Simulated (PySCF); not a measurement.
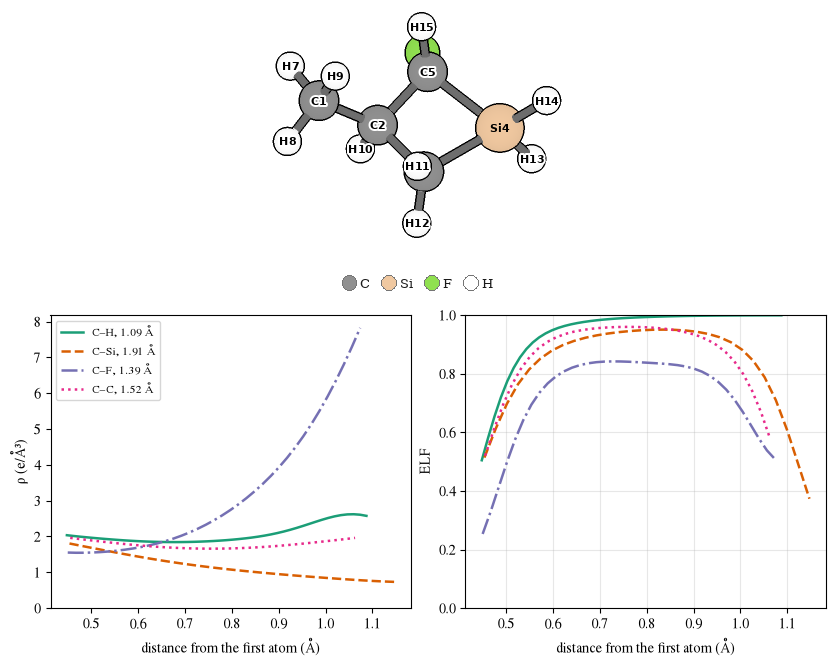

C4H9FSi. Total electron density and ELF along straight lines between neighbouring atoms. The curves leave out the atomic cores. The structure is drawn too.

Geometry: GFN2-xTB.

Computed with PySCF 2.14.0, PBE0/def2-SVPD, SCF density, gas phase.

```xyz
15

C    -1.8336   -0.2870   -0.1504
C    -0.4867    0.4140   -0.1228
C     0.5429   -0.1189   -1.1476
Si    1.9433   -0.0884    0.1538
C     0.3285    0.2044    1.1684
F     0.2874    1.2988    2.0173
H    -2.4827    0.1014    0.6321
H    -2.3216   -0.1319   -1.1109
H    -1.7071   -1.3578    0.0030
H    -0.6321    1.4879   -0.2608
H     0.2782   -1.1209   -1.4829
H     0.6393    0.5028   -2.0343
H     2.8214    1.0750    0.1185
H     2.6557   -1.3327    0.4328
H    -0.0375   -0.6386    1.7618
```

Q: What kind of bonding do the profiles show?

A: C–H (1.09 Å): ρ at the midpoint is about 1.9 e/Å³; the ELF climbs to about 1 towards the hydrogen, as it does in any bond to H; an ordinary covalent bond to hydrogen.
C–Si (1.91 Å): ρ at the midpoint is about 0.89 e/Å³; the ELF peaks at about 0.95 between the atoms (a covalent bond).
C–F (1.39 Å): the density is about 2 e/Å³ at the midpoint, with its minimum of 1.5 e/Å³ about 0.5 Å from C; the ELF peaks at about 0.85 between the atoms (a polar covalent bond).
C–C (1.52 Å): ρ at the midpoint is about 1.7 e/Å³; the ELF peaks at about 0.95 between the atoms: a shared electron pair.

Timing: the TDDFT PBE0/def2-SVPD run behind this (15 atoms in its input) took 33 s on one thread of Arm Neoverse V2, with a peak memory of 0.82 GiB. The host was shared with other jobs, which can slow a run.
